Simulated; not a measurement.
# States layer by layer in 2H-MoS₂ under 2H-WS₂

The density of states of 2H-MoS₂ under 2H-WS₂, projected onto the atoms of each layer (LDA, 54 × 54 k-points in the plane). Symbols along the top name the layers, the dashed line is the valence edge. The brightest or darkest 1 % of values share one colour.

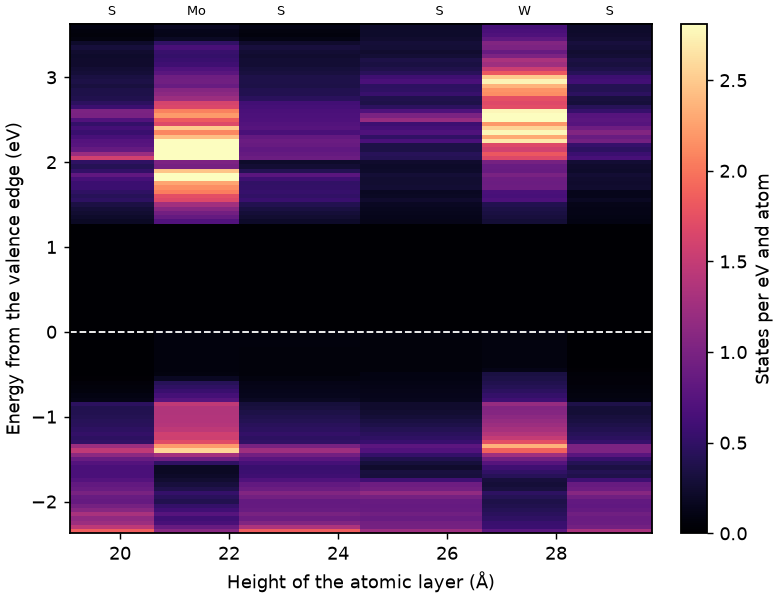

The lower sheet, 2H-MoS₂, has hardly any states from −0.7 to 1.3 eV, the upper one, 2H-WS₂, from −0.6 to 1.4 eV. One pair of edges nearly coincides, so the kind of alignment isn't certain. Spin–orbit coupling is left out. Both sheets share one cell in the plane, so at least one of them is strained.

Unless a measurement is named, the values are calculated.

Run time: 2.8 min on 4 threads of Arm Neoverse V2, shared host (SCF, bands and DOS, LDA, MoWS4, 6 atoms, k-mesh 54×54×1, cutoff 420 eV).
